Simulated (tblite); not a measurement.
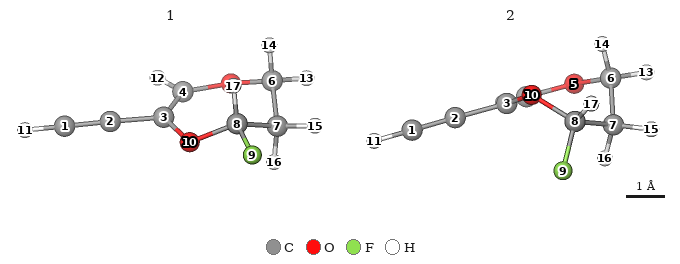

Two geometries of C7H7FO2, drawn at one scale. One is the start of a relaxation, the other its converged end. A ball-and-stick model, seen from a free direction.

Theory: tblite 0.8.0, GFN2-xTB geometry optimisation, gas phase. 

**Which of the two is the end point?**

Structure 2 is the relaxed one. The atom that moves furthest after the best rigid fit is O10 (1.27 Å). By element the largest moves are O 1.27 Å, F 1.05 Å, H 0.85 Å, C 0.37 Å. Near-neighbour distances that change, for instance: C3–O10 1.369 → 1.404 Å, C8–O10 1.401 → 1.366 Å, C3–C4 1.362 → 1.340 Å, C6–C7 1.507 → 1.528 Å. Among the angles between lasting bonds that change: O10–C8–H17 110.8° → 105.5°, F9–C8–O10 105.4° → 110.0°, C4–O5–C6 121.1° → 117.3°. Groups turn about C8–O10 by about 105°, C3–O10 by about 90°, C7–C8 by about 45°. Over 124 geometry steps the energy falls by 22.2 kJ/mol.

The GFN2-xTB geometry optimisation behind this (17 atoms in its input) took 1.5 s of wall time on one thread of Arm Neoverse N1, with a peak memory of 0.18 GiB. The host was shared with other jobs.
